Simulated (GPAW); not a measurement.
# Charge redistribution in WB₂

WB₂ in the hexagonal space group P6/mmm; a = 3.039 Å and c = 3.316 Å. The map shows the electron density less that of free, spherical, neutral atoms set at the same places, in a plane through a B atom and its nearest neighbour. It comes from a density by PBE in GPAW (a 550 eV cutoff and 9 × 9 × 7 k-points). The cell and the atoms were relaxed with PBE first. Green marks more electrons than in the free atoms, pink fewer; grey discs hide the 0.65 Å about each nucleus in or near the plane.

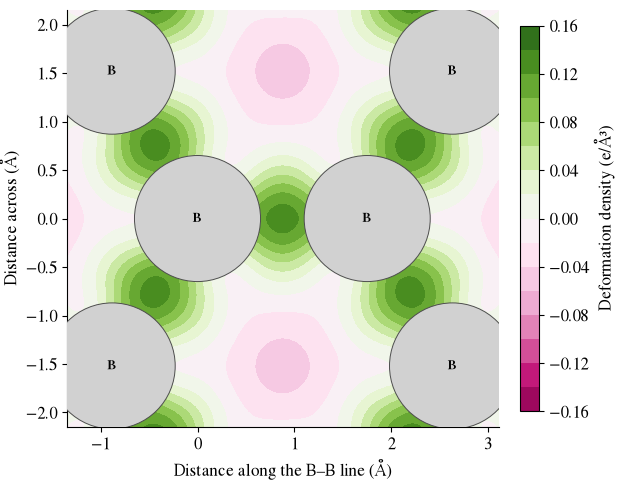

The two atoms are 1.75 Å apart, and the deformation density between them is highest about halfway, at 0.142 e/Å³. This pile-up between the nuclei is the sign of a covalent bond. In the whole cell, more than half an ångström from the nuclei, the deformation density runs from −0.070 to 0.142 e/Å³. The run says nothing on whether this crystal structure is the stable one.

Unless a measurement is named, the values are calculated.

Measured cost: 27 s on 1 thread of Intel Xeon at 2.80GHz (Skylake/Cascade Lake), shared host (GPAW, SCF and density, PBE, B2W, 3 atoms, k-mesh 9×9×7, cutoff 550 eV).
